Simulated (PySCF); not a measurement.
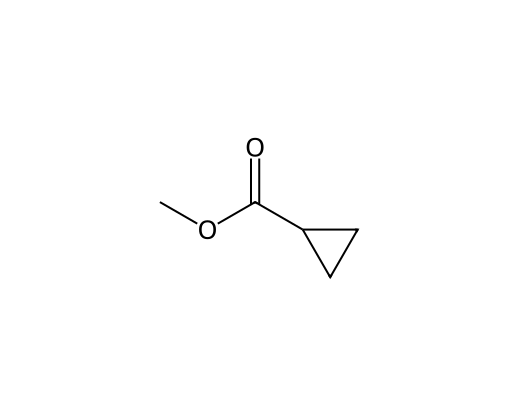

The drawing above gives the connectivity. Computed geometry: GFN2-xTB optimisation. No frequency run is at hand to confirm it as a minimum.

What does the molecule look like in three dimensions?

It has 15 atoms: 5 carbon, 8 hydrogen and 2 oxygen (C5H8O2). SMILES: `COC(=O)C1CC1`. Independent rings (smallest set): 1 of 3 members. Among its groups: ester. The point group is Cs. Coordination, clear cases only: 1 C tetrahedral; 1 O bent; 1 C trigonal planar.

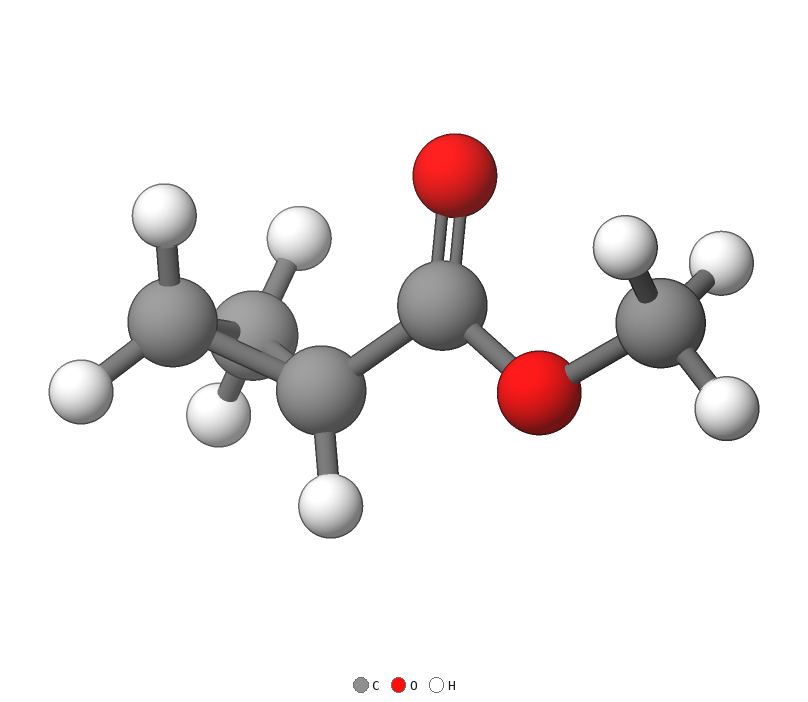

Run time: the TDDFT wB97X-D/def2-SVPD run behind this (15 atoms in its input) took 38 s (wall time) on one thread of Arm Neoverse V2, with a peak memory of 0.86 GiB. The host was shared, so the time is rough.
